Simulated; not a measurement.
**Geometry relaxation of Ga$_{2}$Ti$_{34}$O$_{72}$ (part 1 of 3)**

System: Ga$_{2}$Ti$_{34}$O$_{72}$ (defect cell, 108 atoms in the cell).
Method: DFT, PBEsol, PAW, plane waves.

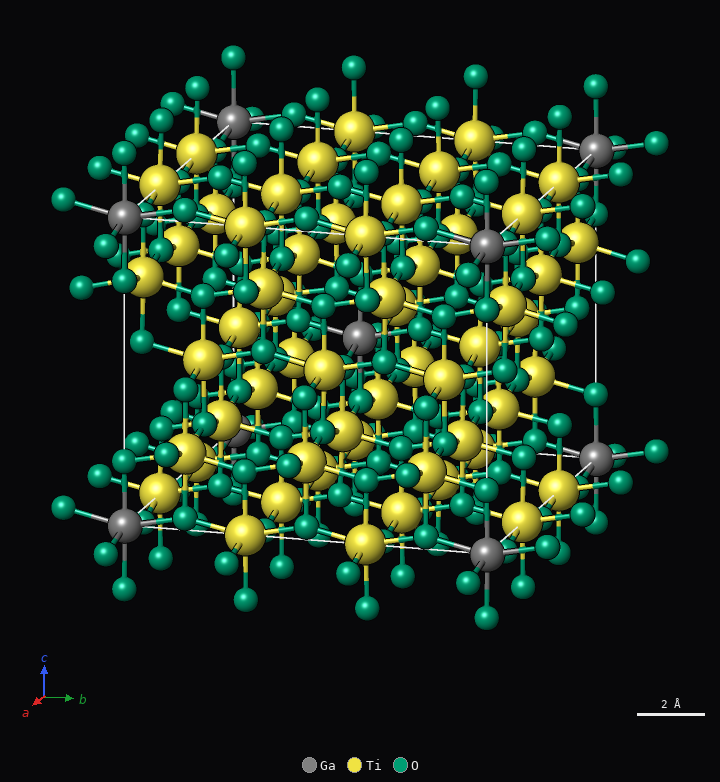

Figure 1. The input geometry (ball-and-stick view of the cell of the calculation, seen slightly off an axis; bonded neighbours outside the cell are drawn too). An atom can appear more than once, as a periodic image.

### Input file
```yaml
crystal:
  lattice:
    - [11.311282, 0.000005, -0.000027]
    - [0.000005, 11.311282, -0.000027]
    - [-0.000023, -0.000023, 9.548388]
  atoms:
    - { symbol: Ga, position: [0.999430, 0.001551, 0.997595] }
    - { symbol: Ga, position: [0.497459, 0.498203, 0.498022] }
    - { symbol: Ti, position: [0.002100, 0.334539, 0.999182] }
    - { symbol: Ti, position: [0.001068, 0.665601, 0.000470] }
    - { symbol: Ti, position: [0.334043, 0.998595, 0.999248] }
    - { symbol: Ti, position: [0.329924, 0.331836, 0.000746] }
    - { symbol: Ti, position: [0.334211, 0.668818, 0.002838] }
    - { symbol: Ti, position: [0.665190, 0.996773, 0.999587] }
    - { symbol: Ti, position: [0.665321, 0.332582, 0.001230] }
    - { symbol: Ti, position: [0.668800, 0.665129, 0.000471] }
    - { symbol: Ti, position: [0.999856, 0.168040, 0.248128] }
    - { symbol: Ti, position: [0.000242, 0.499996, 0.250985] }
    - { symbol: Ti, position: [0.999599, 0.831549, 0.249726] }
    - { symbol: Ti, position: [0.333237, 0.166805, 0.251068] }
    - { symbol: Ti, position: [0.335061, 0.499685, 0.249369] }
    - { symbol: Ti, position: [0.330200, 0.832305, 0.246486] }
    - { symbol: Ti, position: [0.665683, 0.166521, 0.251909] }
    - { symbol: Ti, position: [0.665091, 0.501282, 0.248351] }
    - { symbol: Ti, position: [0.666281, 0.831918, 0.249296] }
    - { symbol: Ti, position: [0.165057, 0.000508, 0.751157] }
    - { symbol: Ti, position: [0.171011, 0.334488, 0.752805] }
    - { symbol: Ti, position: [0.166083, 0.668180, 0.747599] }
    - { symbol: Ti, position: [0.497213, 0.999594, 0.749955] }
    - { symbol: Ti, position: [0.497725, 0.333009, 0.753522] }
    - { symbol: Ti, position: [0.499809, 0.664661, 0.748748] }
    - { symbol: Ti, position: [0.832336, 0.002203, 0.753100] }
    - { symbol: Ti, position: [0.835766, 0.332914, 0.748008] }
    - { symbol: Ti, position: [0.833179, 0.668715, 0.748343] }
    - { symbol: Ti, position: [0.170063, 0.167176, 0.502941] }
    - { symbol: Ti, position: [0.166213, 0.500242, 0.499724] }
    - { symbol: Ti, position: [0.167986, 0.836307, 0.497594] }
    - { symbol: Ti, position: [0.501230, 0.166635, 0.501809] }
    - { symbol: Ti, position: [0.498315, 0.829786, 0.501847] }
    - { symbol: Ti, position: [0.835387, 0.168766, 0.500895] }
    - { symbol: Ti, position: [0.834362, 0.502817, 0.498324] }
    - { symbol: Ti, position: [0.830056, 0.831611, 0.496890] }
    - { symbol: O, position: [0.997498, 0.998885, 0.206167] }
    - { symbol: O, position: [0.001279, 0.332384, 0.205780] }
    - { symbol: O, position: [0.999410, 0.668365, 0.207949] }
    - { symbol: O, position: [0.332410, 0.000309, 0.211102] }
    - { symbol: O, position: [0.332440, 0.331908, 0.204884] }
    - { symbol: O, position: [0.334250, 0.663715, 0.209177] }
    - { symbol: O, position: [0.666150, 0.001983, 0.209718] }
    - { symbol: O, position: [0.665698, 0.332590, 0.211571] }
    - { symbol: O, position: [0.668868, 0.663906, 0.208942] }
    - { symbol: O, position: [0.997086, 0.167805, 0.454635] }
    - { symbol: O, position: [0.002350, 0.497691, 0.461077] }
    - { symbol: O, position: [0.999816, 0.832731, 0.458710] }
    - { symbol: O, position: [0.333535, 0.168955, 0.461556] }
    - { symbol: O, position: [0.334422, 0.499559, 0.457964] }
    - { symbol: O, position: [0.335050, 0.831085, 0.461568] }
    - { symbol: O, position: [0.668218, 0.167886, 0.459192] }
    - { symbol: O, position: [0.667751, 0.501498, 0.456346] }
    - { symbol: O, position: [0.668137, 0.835678, 0.457203] }
    - { symbol: O, position: [0.999716, 0.166977, 0.037985] }
    - { symbol: O, position: [0.001086, 0.502556, 0.042063] }
    - { symbol: O, position: [0.000675, 0.832279, 0.040992] }
    - { symbol: O, position: [0.333917, 0.169088, 0.040706] }
    - { symbol: O, position: [0.333922, 0.501724, 0.045387] }
    - { symbol: O, position: [0.333311, 0.834413, 0.041929] }
    - { symbol: O, position: [0.667249, 0.163768, 0.040340] }
    - { symbol: O, position: [0.668425, 0.494725, 0.041140] }
    - { symbol: O, position: [0.666507, 0.831625, 0.040051] }
    - { symbol: O, position: [0.998165, 0.999306, 0.791543] }
    - { symbol: O, position: [0.001512, 0.335604, 0.789240] }
    - { symbol: O, position: [0.998940, 0.669842, 0.792274] }
    - { symbol: O, position: [0.332423, 0.997127, 0.795510] }
    - { symbol: O, position: [0.333116, 0.334612, 0.791530] }
    - { symbol: O, position: [0.331935, 0.663528, 0.793134] }
    - { symbol: O, position: [0.665812, 0.999701, 0.788746] }
    - { symbol: O, position: [0.666088, 0.333826, 0.791659] }
    - { symbol: O, position: [0.665472, 0.667448, 0.792672] }
    - { symbol: O, position: [0.165363, 0.165839, 0.294912] }
    - { symbol: O, position: [0.165585, 0.502994, 0.290727] }
    - { symbol: O, position: [0.166653, 0.831540, 0.290619] }
    - { symbol: O, position: [0.500890, 0.166385, 0.295413] }
    - { symbol: O, position: [0.497324, 0.500131, 0.293063] }
    - { symbol: O, position: [0.500871, 0.831764, 0.290470] }
    - { symbol: O, position: [0.833609, 0.170701, 0.291418] }
    - { symbol: O, position: [0.835693, 0.497594, 0.297265] }
    - { symbol: O, position: [0.832564, 0.833580, 0.289204] }
    - { symbol: O, position: [0.167179, 0.999226, 0.957250] }
    - { symbol: O, position: [0.170032, 0.333430, 0.959103] }
    - { symbol: O, position: [0.165538, 0.667748, 0.956584] }
    - { symbol: O, position: [0.497005, 0.998135, 0.957986] }
    - { symbol: O, position: [0.499781, 0.331698, 0.957758] }
    - { symbol: O, position: [0.499787, 0.667766, 0.957634] }
    - { symbol: O, position: [0.833975, 0.001934, 0.956949] }
    - { symbol: O, position: [0.832300, 0.335966, 0.961871] }
    - { symbol: O, position: [0.834639, 0.663956, 0.957489] }
    - { symbol: O, position: [0.167460, 0.998741, 0.539385] }
    - { symbol: O, position: [0.167326, 0.336198, 0.541428] }
    - { symbol: O, position: [0.166886, 0.666209, 0.545511] }
    - { symbol: O, position: [0.499072, 0.999352, 0.543084] }
    - { symbol: O, position: [0.499580, 0.329604, 0.541301] }
    - { symbol: O, position: [0.498419, 0.664744, 0.542782] }
    - { symbol: O, position: [0.829567, 0.997536, 0.541716] }
    - { symbol: O, position: [0.833815, 0.333579, 0.543797] }
    - { symbol: O, position: [0.833532, 0.667117, 0.539686] }
    - { symbol: O, position: [0.168840, 0.166755, 0.706967] }
    - { symbol: O, position: [0.167344, 0.499583, 0.707341] }
    - { symbol: O, position: [0.167090, 0.831318, 0.705307] }
    - { symbol: O, position: [0.501850, 0.169972, 0.709388] }
    - { symbol: O, position: [0.500740, 0.502912, 0.705892] }
    - { symbol: O, position: [0.498552, 0.832538, 0.703517] }
    - { symbol: O, position: [0.834084, 0.167549, 0.708189] }
    - { symbol: O, position: [0.832977, 0.499597, 0.705978] }
    - { symbol: O, position: [0.835569, 0.832716, 0.703657] }
  symmetry: { detect: false }
kpoints:
  mp_grid: { grid: [1, 1, 1], shift: [0.25, 0.25, 0.25] }
hamiltonian:
  xc: pbesol
scf:
  occupations: { method: fermi_dirac, width: 0.01 }
relax:
  f_tol: 0.03
  max_steps: 80
  escape_saddle: false
  adjacent_minimum: "off"
output:
  forces: true
  eigenvalues: true
  populations: true
  write_density: true
  write_potential: true
  elf: true
  volumetric_format: npy
```

Run on 1 × NVIDIA H100 80GB HBM3, 4 threads of AMD EPYC, 65 GiB of memory available, shared host.

Run as:
```bash
dft run in.yaml --threads 4 --pin off --max-ram 61750MiB --runs-dir r --events-out ev --progress --plain --backend cuda --devices 0, --max-vram 37GiB
```

### Output
```
Pseudopotentials: kind: paw
Functional definition: PBEsol
  exchange = pbesol_x
  correlation = pbesol_c
Crystal: 108 atoms, lattice volume = 1221.669 Å³
Basis set: ecut = 420 eV, 23803 PW (Γ), exchange–correlation on 160×160×128 points (8 copies of the dense FFT grid, shifted against one another)
Bands: 541, of which v1, the nominal top of the filled ones, is band 433 counted from 1 (432 counted from 0)
Symmetry: 1 space group operations
k-points: 1
Non-local potential: Ga, projectors of the file, l = 0: 2, l = 1: 2, l = 2: 3, l = 3: 1
Non-local potential: Ti, projectors of the file, l = 0: 3, l = 1: 2, l = 2: 3, l = 3: 1
Non-local potential: O, projectors of the file, l = 0: 2, l = 1: 2, l = 2: 1
PAW form: soft (Blöchl's): semilocal exchange-correlation on the pseudo side does not see the compensation charge
PAW frozen core: Ga, regenerated for the run's functional, and the local potential with it (the file was generated under x = pbe(κ = 0.804, μ = 0.2195149727645171), c = pbe(β = 0.06672455060314922))
PAW frozen core: Ti, regenerated for the run's functional, and the local potential with it (the file was generated under x = pbe(κ = 0.804, μ = 0.2195149727645171), c = pbe(β = 0.06672455060314922))
PAW frozen core: O, regenerated for the run's functional, and the local potential with it (the file was generated under x = pbe(κ = 0.804, μ = 0.2195149727645171), c = pbe(β = 0.06672455060314922))
PAW one-centre angular grid: Ga, 590 points (default); XC on 64 Gauss nodes
PAW one-centre angular grid: Ti, 590 points (default); XC on 64 Gauss nodes
PAW one-centre angular grid: O, 110 points (default); XC on 64 Gauss nodes
Initial density: superposition of atomic densities (neutral atoms: chi_scale 0, normalization atom), corrected by the library's trained network
Initial wavefunctions: pseudopotential atomic-orbital guess
Functional: x = pbesol(κ = 0.804, μ = 0.12345679012345678), c = pbesol(β = 0.046)
SCF iter   1: F=—  HF=-132121.314683 eV  |F-HF|=—  |Δ(HF+E_count)|=         —  Δρ=1.95e-2  dr2=4.36e0  ethr=1.77e-3  ⟨swp⟩=5.0  Hψ=1918  notcnv=0  defer=95
preconditioner: auto → LDOS  [insulator: Δε(μ)=0.036 eV  Ē_g=9.830 eV  σ=0.010 eV  W_gap=0.72  n_scr=346 (ndim 8)  ℏωp=25.9 eV  f_vac=0.102  D(μ)=48.84/eV (n_scr^D=396)  ε∞_Penn≈7.9  β→1.0]
SCF iter   2: F=—  HF=-132121.570887 eV  |F-HF|=—  |Δ(HF+E_count)|=   2.56e-1  Δρ=2.35e-2  dr2=6.18e0  ethr=5.04e-4  ⟨swp⟩=2.0  Hψ=926  notcnv=0  defer=102
SCF iter   3: F=—  HF=-132120.538751 eV  |F-HF|=—  |Δ(HF+E_count)|=    1.03e0  Δρ=7.15e-3  dr2=5.66e-1  ethr=5.04e-4  ⟨swp⟩=4.0  Hψ=664  notcnv=0  defer=102
SCF iter   4: F=—  HF=-132120.536605 eV  |F-HF|=—  |Δ(HF+E_count)|=   2.15e-3  Δρ=4.34e-3  dr2=3.00e-1  ethr=6.54e-5  ⟨swp⟩=4.0  Hψ=661  notcnv=0  defer=102
SCF iter   5: F=—  HF=-132120.535291 eV  |F-HF|=—  |Δ(HF+E_count)|=   1.31e-3  Δρ=3.27e-3  dr2=2.05e-1  ethr=3.46e-5  ⟨swp⟩=2.0  Hψ=629  notcnv=0  defer=101
SCF iter   6: F=—  HF=-132120.527168 eV  |F-HF|=—  |Δ(HF+E_count)|=   8.12e-3  Δρ=2.07e-3  dr2=8.24e-2  ethr=2.37e-5  ⟨swp⟩=6.0  Hψ=669  notcnv=0  defer=101
SCF iter   7: F=—  HF=-132120.524490 eV  |F-HF|=—  |Δ(HF+E_count)|=   2.68e-3  Δρ=1.38e-3  dr2=3.61e-2  ethr=9.52e-6  ⟨swp⟩=4.0  Hψ=664  notcnv=0  defer=101
SCF iter   8: F=—  HF=-132120.520711 eV  |F-HF|=—  |Δ(HF+E_count)|=   3.78e-3  Δρ=8.12e-4  dr2=1.16e-2  ethr=4.17e-6  ⟨swp⟩=2.0  Hψ=1057  notcnv=0  defer=102
SCF iter   9: F=—  HF=-132120.529087 eV  |F-HF|=—  |Δ(HF+E_count)|=   8.38e-3  Δρ=5.29e-4  dr2=5.26e-3  ethr=1.33e-6  ⟨swp⟩=3.0  Hψ=660  notcnv=0  defer=102
SCF iter  10: F=—  HF=-132120.528830 eV  |F-HF|=—  |Δ(HF+E_count)|=   2.57e-4  Δρ=4.19e-4  dr2=3.02e-3  ethr=6.07e-7  ⟨swp⟩=2.0  Hψ=658  notcnv=0  defer=102
SCF iter  11: F=—  HF=-132120.528437 eV  |F-HF|=—  |Δ(HF+E_count)|=   3.94e-4  Δρ=2.67e-4  dr2=1.12e-3  ethr=3.49e-7  ⟨swp⟩=2.0  Hψ=658  notcnv=0  defer=102
SCF iter  12: F=—  HF=-132120.528454 eV  |F-HF|=—  |Δ(HF+E_count)|=   1.68e-5  Δρ=1.60e-4  dr2=4.25e-4  ethr=1.30e-7  ⟨swp⟩=3.0  Hψ=769  notcnv=0  defer=102
SCF iter  13: F=—  HF=-132120.528431 eV  |F-HF|=—  |Δ(HF+E_count)|=   2.21e-5  Δρ=1.14e-4  dr2=2.11e-4  ethr=4.90e-8  ⟨swp⟩=2.0  Hψ=652  notcnv=0  defer=102
SCF iter  14: F=—  HF=-132120.528411 eV  |F-HF|=—  |Δ(HF+E_count)|=   2.07e-5  Δρ=7.27e-5  dr2=8.13e-5  ethr=2.44e-8  ⟨swp⟩=2.0  Hψ=652  notcnv=0  defer=102
SCF iter  15: F=—  HF=-132120.528413 eV  |F-HF|=—  |Δ(HF+E_count)|=   2.41e-6  Δρ=5.28e-5  dr2=4.55e-5  ethr=9.39e-9  ⟨swp⟩=2.0  Hψ=652  notcnv=0  defer=102
SCF iter  16: F=-132120.528395 eV  HF=-132120.528413 eV  |F-HF|=1.81e-5  |Δ(HF+E_count)|=   5.20e-7  Δρ=3.56e-5  dr2=2.15e-5  ethr=2.60e-9  ⟨swp⟩=17.0  Hψ=4843  notcnv=0
SCF 1 converged in 16 iterations: F = -132120.528395 eV  dr2 = 2.15e-5
  greatest PAW one-centre occupation: 0.999 electrons in one spin orbital (limit 2), on the Ti atom at site 14 (counted from 0), in its partial waves of l = 0
relax step   1: F+E_penalty+E_count = -132120.52839464 eV  Δ(F+E_penalty+E_count) = +0.000e0 eV  max|allowed force component| = 1.426e0 eV/Å  Δτ_max = 0.0000 Å  (16 SCF iters, dr2 threshold 2.25e-5 eV, accepted)
Initial density: handed on by an earlier stage of this run
Initial wavefunctions: those handed on with the density
iter 1 solved again at ethr=2.47e-5 eV; its pass at ethr=3.10e-3 eV (dr2=2.14e-1 eV) is discarded
SCF iter   1: F=—  HF=-132121.281407 eV  |F-HF|=—  |Δ(HF+E_count)|=         —  Δρ=4.53e-3  dr2=2.15e-1  ethr=2.47e-5  ⟨swp⟩=3.0  Hψ=1560  notcnv=0  defer=99
preconditioner: auto → LDOS  [insulator: Δε(μ)=0.029 eV  Ē_g=9.950 eV  σ=0.010 eV  W_gap=0.63  n_scr=346 (ndim 8)  ℏωp=25.9 eV  f_vac=0.097  D(μ)=60.75/eV (n_scr^D=552)  ε∞_Penn≈7.8  β→1.0]
relax step   2: F+E_penalty+E_count = -132121.26373087 eV  Δ(F+E_penalty+E_count) = -7.353e-1 eV  max|allowed force component| = 7.144e-1 eV/Å  Δτ_max = 0.0455 Å  (9 SCF iters, dr2 threshold 1.00e-4 eV, accepted)
preconditioner: auto → LDOS  [insulator: Δε(μ)=0.043 eV  Ē_g=9.963 eV  σ=0.010 eV  W_gap=0.79  n_scr=346 (ndim 8)  ℏωp=25.9 eV  f_vac=0.097  D(μ)=36.95/eV (n_scr^D=270)  ε∞_Penn≈7.8  β→1.0]
relax step   3: F+E_penalty+E_count = -132121.56005372 eV  Δ(F+E_penalty+E_count) = -2.963e-1 eV  max|allowed force component| = 1.119e-1 eV/Å  Δτ_max = 0.0630 Å  (10 SCF iters, dr2 threshold 3.19e-5 eV, accepted)
preconditioner: auto → LDOS  [insulator: Δε(μ)=0.028 eV  Ē_g=9.961 eV  σ=0.010 eV  W_gap=0.60  n_scr=346 (ndim 8)  ℏωp=25.9 eV  f_vac=0.097  D(μ)=63.53/eV (n_scr^D=592)  ε∞_Penn≈7.8  β→1.0]
```

The PBEsol relaxation behind this (108 atoms in its input) needed 42 s (wall time) on one NVIDIA H100 GPU, with 4 threads of AMD EPYC 7R13. The machine was shared with other jobs. The program was a development build.
